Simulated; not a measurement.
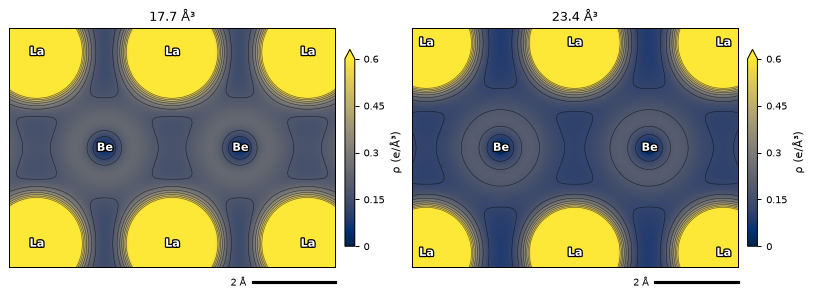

LaBe. The valence pseudo-density of cells scaled evenly to different volumes (given per atom above each panel), on the (110) plane of each (indices in the axes of the cell below), at one length scale and on one colour scale.

A generated structure, not necessarily the stable one.

Method: Kohn-Sham DFT of a periodic cell, PBE, built-in PAW.

The largest cell:

```
La Be
1.0
     3.60329    0.00000    0.00000
     0.00000    3.60329    0.00000
     0.00000    0.00000    3.60329
La Be
1 1
Direct
  0.00000 0.00000 0.00000
  0.50000 0.50000 0.50000
```

| volume (Å³/atom) | La–Be contact in the plane (Å) | ρ at its midpoint (e/Å³) | pressure (GPa) | 
| --- | --- | --- | --- |
| 17.74 | 2.846 | 0.240 | 20.0 | 
| 22.48 | 3.080 | ? | ? | 
| 23.39 | 3.121 | 0.152 | 0.0 | 

> Estimate the missing row, and compare with the calculation.

Over the known rows ln ρ falls by 1.66 per Å of La–Be distance (the line through the two), which gives 0.163 e/Å³ at 3.080 Å; the calculation gives 0.162 e/Å³. For the pressure, a straight line in volume between the neighbouring rows gives 3.2 GPa; the calculation gives 2.0, lower because pressure rises ever faster on compression.

Time and hardware: 3 timed runs behind this (PBE cell relaxation; inputs of 2 atoms) took 2 to 2.9 s of wall time each, on 2 threads of Arm Neoverse V2. Launch command: `dft run input.yaml --threads 2 --pin off --max-ram 5632MiB --backend cpu --events-out ev --progress --plain --runs-dir out`. The hosts were shared, and the program was a development build.
